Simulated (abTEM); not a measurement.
# Simulated microscope pictures of Cr₃GaN along [001]

Cr₃GaN, cubic, space group Pm3̄m (No. 221), with a = 3.836 Å. Multislice simulation (abTEM) with 300 keV electrons focused to a probe of 25 mrad half-angle, through 31 Å of crystal along [001], with the atoms at rest. The potential is that of free atoms plus the change by bonding from a PBE density from GPAW (a 550 eV cutoff and 6 × 6 × 6 k-points). The annular bright-field detector collects from 12 to 25 mrad. Symbols in the lower left quarter mark the atom columns.

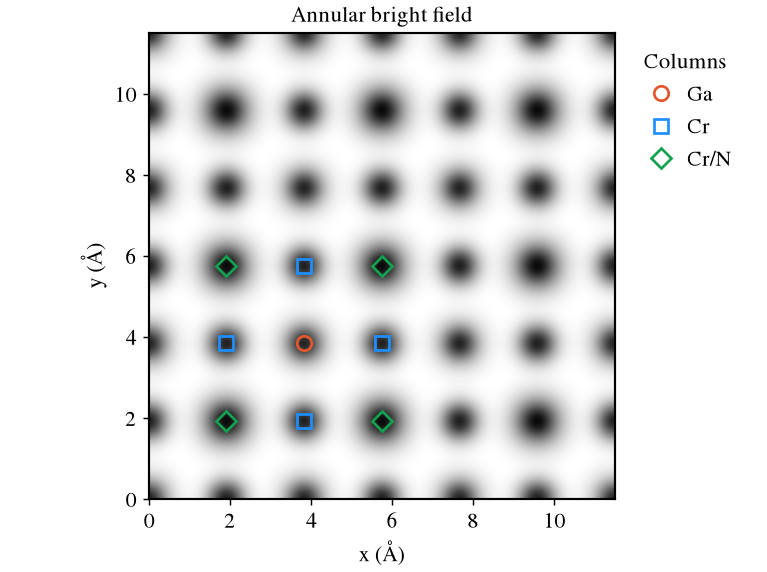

In the annular bright field atoms are dark: the Cr/N column lies about 24 % under the open gap, Cr about 22 % and Ga about 22 %. In the length of one repeat the Cr/N column holds two atoms and the Ga column one.

Whether Cr₃GaN takes this structure at room conditions isn't tested here.

Cost of the run (abTEM, STEM image, Cr3GaN): 40 s of wall time on 1 thread of Arm Neoverse V1, shared host.
